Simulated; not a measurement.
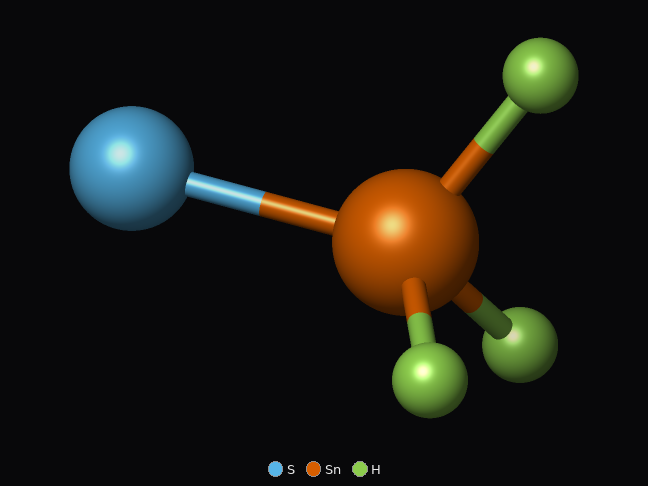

The species has charge −1 and is a spin singlet. The geometry was computed by an optimisation with PBE0-D4/def2-TZVPD. No frequency run is at hand to confirm it as a minimum.

Draw it as a skeletal formula.

SMILES: [S-][SnH3]

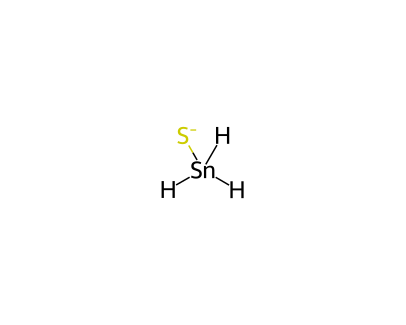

Time and hardware: a run of the PBE0-D4/def2-TZVPD relaxation behind this needed 12 s of wall time on 2 threads of Intel Xeon Platinum 8375C. Shared host; development build.
